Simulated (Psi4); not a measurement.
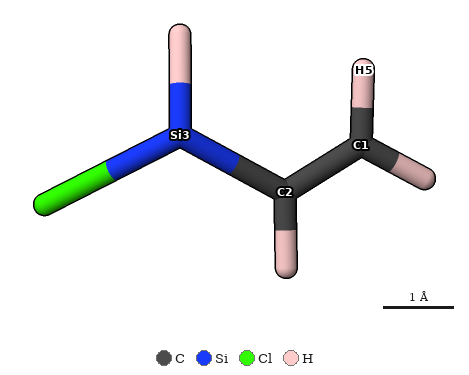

**Figure 1.** The structure as given in the input (stick view, seen on its broad side; atoms are numbered from 1 in the order of the input). Bond lengths as drawn: Cl–Si 2.37 Å, C–C 1.33 Å, C–H 1.09 Å, C–Si 1.84 Å and H–Si 1.49 Å.

## Single-point calculation of C2H4ClSi (part 1 of 2)

C2H4ClSi, multiplicity 2, SMILES C=C[SiH]Cl, computed with CAM-B3LYP/def2-SVP, UKS (Psi4 1.11).

## The input (calc.dat)
```
memory 1.6 GB

molecule m {
  0 2
  C      0.666201     1.335311    -0.658830
  C      0.647701     0.241611     0.106270
  Si    -0.884399    -0.334289     0.947970
  Cl    -1.031600    -2.697900     0.941300
  H     -0.237699     1.896511    -0.879730
  H      1.583101     1.713211    -1.101630
  H      1.580501    -0.282689     0.302470
  H     -2.097099     0.229211     0.292370
  units angstrom
  symmetry c1
}

set {
  basis     def2-SVP
  reference uks
}

set reference uhf
set stability_analysis follow
set max_attempts 5
energy("scf")
set reference uks
set stability_analysis none
set guess read
set guess_mix false

energy("cam-b3lyp")
print_variables()
```

Machine: 1 thread of AMD EPYC (Zen 5), 32 GiB of memory available, shared host.

Command:
```bash
psi4 -i calc.dat -o calc.out -n 1
```

## Output
```
Psi4 1.11 release

   => Loading Basis Set <=

    Name: DEF2-SVP
    Role: ORBITAL
    Keyword: BASIS

         ---------------------------------------------------------
                                   SCF
                              UHF Reference
                        1 Threads,   1525 MiB Core
         ---------------------------------------------------------

  ==> Geometry <==

    Molecular point group: c1
    Full point group: C1

    Geometry (in Angstrom), charge = 0, multiplicity = 2:

       Center              X                  Y                   Z               Mass
    ------------   -----------------  -----------------  -----------------  -----------------
         C            1.152197266061     2.227708418176    -1.223910555264    12.000000000000
         C            1.133697266061     1.134008418176    -0.458810555264    12.000000000000
         SI          -0.398402733939     0.558108418176     0.382889444736    27.976926534650
         CL          -0.545603733939    -1.805502581824     0.376219444736    34.968852682000
         H            0.248297266061     2.788908418176    -1.444810555264     1.007825032230
         H            2.069097266061     2.605608418176    -1.666710555264     1.007825032230
         H            2.066497266061     0.609708418176    -0.262610555264     1.007825032230
         H           -1.611102733939     1.121608418176    -0.272710555264     1.007825032230

  Running in c1 symmetry.

  Rotational constants: A =      0.49047  B =      0.06080  C =      0.05608 [cm^-1]
  Rotational constants: A =  14703.91338  B =   1822.60070  C =   1681.35987 [MHz]
  Nuclear repulsion =  172.271489057688456

  Charge       = 0
  Multiplicity = 2
  Electrons    = 47
  Nalpha       = 24
  Nbeta        = 23

  ==> Algorithm <==

  SCF Algorithm Type is DF.
  DIIS enabled.
  MOM disabled.
  Fractional occupation disabled.
  Guess Type is SAD.
  Energy threshold   = 1.00e-06
  Density threshold  = 1.00e-06
  Integral threshold = 1.00e-12

  ==> Primary Basis <==

  Basis Set: DEF2-SVP
    Blend: DEF2-SVP
    Number of shells: 40
    Number of basis functions: 84
    Number of Cartesian functions: 88
    Spherical Harmonics?: true
    Max angular momentum: 2

   => Loading Basis Set <=

    Name: (DEF2-SVP AUX)
    Role: JKFIT
    Keyword: DF_BASIS_SCF

  ==> Integral Setup <==

  DFHelper Memory: AOs need 0.027 GiB; user supplied 1.118 GiB.
  SCF_SUBTYPE=INCORE selected. In-core MEM_DF algorithm will be used.
  Using in-core AOs.

  ==> MemDFJK: Density-Fitted J/K Matrices <==

    J tasked:                   Yes
    K tasked:                   Yes
    wK tasked:                   No
    Memory [MiB]:              1144
    Algorithm:                 Core
    Schwarz Cutoff:           1E-12
    Mask sparsity (%):       4.8186
    Fitting Condition:        1E-10

   => Auxiliary Basis Set <=

  Basis Set: (DEF2-SVP AUX)
    Blend: DEF2-UNIVERSAL-JKFIT
    Number of shells: 150
    Number of basis functions: 478
    Number of Cartesian functions: 568
    Spherical Harmonics?: true
    Max angular momentum: 4

  Minimum eigenvalue in the overlap matrix is 3.3202073174E-03.
  Reciprocal condition number of the overlap matrix is 6.3985296220E-04.
    Using symmetric orthogonalization.

  ==> Pre-Iterations <==

  SCF Guess: Superposition of Atomic Densities via on-the-fly atomic UHF (no occupation information).

   -------------------------
    Irrep   Nso     Nmo
   -------------------------
     A         84      84
   -------------------------
    Total      84      84
   -------------------------

  ==> Iterations <==

                           Total Energy        Delta E     RMS |[F,P]|

   @DF-UHF iter SAD:  -825.20666268867399   -8.25207e+02   0.00000e+00
   @DF-UHF iter   1:  -826.03613570726952   -8.29473e-01   4.65701e-03 ADIIS/DIIS
   @DF-UHF iter   2:  -826.13920753792672   -1.03072e-01   2.57087e-03 ADIIS/DIIS
   @DF-UHF iter   3:  -826.17088607013875   -3.16785e-02   5.68671e-04 ADIIS/DIIS
   @DF-UHF iter   4:  -826.17663865489078   -5.75258e-03   2.12956e-04 ADIIS/DIIS
   @DF-UHF iter   5:  -826.17749097950968   -8.52325e-04   1.10563e-04 ADIIS/DIIS
   @DF-UHF iter   6:  -826.17773548686068   -2.44507e-04   7.05872e-05 DIIS
   @DF-UHF iter   7:  -826.17786504279672   -1.29556e-04   5.44780e-05 DIIS
   @DF-UHF iter   8:  -826.17797575819361   -1.10715e-04   4.75286e-05 DIIS
   @DF-UHF iter   9:  -826.17809403498018   -1.18277e-04   4.15165e-05 DIIS
   @DF-UHF iter  10:  -826.17829336748639   -1.99333e-04   2.60669e-05 DIIS
   @DF-UHF iter  11:  -826.17836779948061   -7.44320e-05   9.04429e-06 DIIS
   @DF-UHF iter  12:  -826.17836994129198   -2.14181e-06   4.46646e-06 DIIS
   @DF-UHF iter  13:  -826.17837096880749   -1.02752e-06   2.03419e-06 DIIS
   @DF-UHF iter  14:  -826.17837106721129   -9.84038e-08   9.81065e-07 DIIS
  Energy and wave function converged.

    Wavefunction stable under totally symmetric rotations.
    Lowest totally symmetric eigenvalue: 0.053259
    Lowest UHF->UHF stability eigenvalues:
       A 0.053259

    Stability analysis over.

  ==> Post-Iterations <==

   @Spin Contamination Metric:   1.188844178E-01
   @S^2 Expected:                7.500000000E-01
   @S^2 Observed:                8.688844178E-01
   @S   Expected:                5.000000000E-01
   @S   Observed:                5.000000000E-01

    Orbital Energies [Eh]
    ---------------------

    Alpha Occupied:

       1A   -104.756674     2A    -68.823963     3A    -11.278255
       4A    -11.249955     5A    -10.516234     6A     -7.991664
       7A     -7.988446     8A     -7.988179     9A     -6.191646
      10A     -4.306261    11A     -4.297883    12A     -4.297360
      13A     -1.061469    14A     -1.031542    15A     -0.816942
      16A     -0.713952    17A     -0.644730    18A     -0.593303
      19A     -0.499641    20A     -0.476995    21A     -0.451310
      22A     -0.426876    23A     -0.420702    24A     -0.343112

    Alpha Virtual:

      25A      0.077379    26A      0.140263    27A      0.170335
      28A      0.197592    29A      0.212024    30A      0.220274
      31A      0.283706    32A      0.301275    33A      0.427583
      34A      0.476252    35A      0.516741    36A      0.533280
      37A      0.567760    38A      0.591726    39A      0.628086
      40A      0.656324    41A      0.672036    42A      0.701888
      43A      0.721113    44A      0.791374    45A      0.821091
      46A      0.835545    47A      0.859816    48A      0.891686
      49A      0.895796    50A      0.936359    51A      0.972669
      52A      1.058291    53A      1.071474    54A      1.084190
      55A      1.086999    56A      1.103858    57A      1.154646
      58A      1.159471    59A      1.233030    60A      1.240599
      61A      1.333802    62A      1.418021    63A      1.491599
      64A      1.541799    65A      1.757146    66A      1.817215
      67A      1.834810    68A      1.850383    69A      1.916459
      70A      1.999917    71A      2.062976    72A      2.091402
      73A      2.157739    74A      2.293394    75A      2.342283
      76A      2.386177    77A      2.592959    78A      2.604040
      79A      2.687639    80A      2.756886    81A      3.075066
      82A      3.104979    83A      3.305303    84A      3.542645

    Beta Occupied:

       1A   -104.755790     2A    -68.817681     3A    -11.267687
       4A    -11.257380     5A    -10.515287     6A     -7.989504
       7A     -7.987722     8A     -7.986634     9A     -6.181845
      10A     -4.294006    11A     -4.293046    12A     -4.284990
      13A     -1.053469    14A     -1.023610    15A     -0.807655
      16A     -0.692763    17A     -0.631483    18A     -0.582839
      19A     -0.490262    20A     -0.464398    21A     -0.433516
      22A     -0.423405    23A     -0.412667

    Beta Virtual:

      24A      0.031657    25A      0.112209    26A      0.156447
      27A      0.189503    28A      0.203445    29A      0.221620
      30A      0.227321    31A      0.290124    32A      0.319556
      33A      0.436262    34A      0.495221    35A      0.542749
      36A      0.562701    37A      0.591270    38A      0.604828
      39A      0.635989    40A      0.686025    41A      0.693366
      42A      0.736273    43A      0.754984    44A      0.792656
      45A      0.819292    46A      0.833241    47A      0.870306
      48A      0.889375    49A      0.901429    50A      0.950619
      51A      0.980350    52A      1.062035    53A      1.077116
      54A      1.085765    55A      1.090000    56A      1.111723
      57A      1.162849    58A      1.169242    59A      1.238347
      60A      1.242352    61A      1.335460    62A      1.437079
      63A      1.491946    64A      1.547308    65A      1.756662
      66A      1.825695    67A      1.841586    68A      1.850374
      69A      1.920967    70A      2.004129    71A      2.061700
      72A      2.090477    73A      2.162054    74A      2.292677
      75A      2.347623    76A      2.392039    77A      2.591633
      78A      2.610734    79A      2.688384    80A      2.760284
      81A      3.077033    82A      3.107295    83A      3.307938
      84A      3.545083

    Final Occupation by Irrep:
              A
    DOCC [    23 ]
    SOCC [     1 ]
    NA   [    24 ]
    NB   [    23 ]

  @DF-UHF Final Energy:  -826.17837106721129

   => Energetics <=

    Nuclear Repulsion Energy =            172.2714890576884557
    One-Electron Energy =               -1483.0852027736927994
    Two-Electron Energy =                 484.6353426487929710
    Total Energy =                       -826.1783710672112875

  UHF NO Occupations:
  HONO-2 :   22  A 1.9990190
  HONO-1 :   23  A 1.9415346
  HONO-0 :   24  A 1.0000000
  LUNO+0 :   25  A 0.0584654
  LUNO+1 :   26  A 0.0009810
  LUNO+2 :   27  A 0.0005742
  LUNO+3 :   28  A 0.0004079

Computation Completed

Properties will be evaluated at   0.000000,   0.000000,   0.000000 [a0]

Properties computed using the SCF density matrix

 Multipole Moments:

 ------------------------------------------------------------------------------------
     Multipole            Electronic (a.u.)      Nuclear  (a.u.)        Total (a.u.)
 ------------------------------------------------------------------------------------

 L = 1.  Multiply by 2.5417464519 to convert [e a0] to [Debye]
 Dipole X            :         -2.6864705            3.0901832            0.4037126
 Dipole Y            :         -6.8166396            8.3452359            1.5285963
 Dipole Z            :          3.5131912           -3.7548595           -0.2416683
 Magnitude           :                                                    1.5993731

 ------------------------------------------------------------------------------------

	total time  =          2 seconds =       0.03 minutes

   => Loading Basis Set <=

    Name: DEF2-SVP
    Role: ORBITAL
    Keyword: BASIS

         ---------------------------------------------------------
                                   SCF
                              UKS Reference
                        1 Threads,   1525 MiB Core
         ---------------------------------------------------------

  ==> Geometry <==

    Molecular point group: c1
    Full point group: C1

    Geometry (in Angstrom), charge = 0, multiplicity = 2:
```

Timing: the Psi4 run behind this (8 atoms in its input) took 9.6 s of wall time on one thread of AMD EPYC 9R45 (Zen 5). The machine was shared with other jobs.
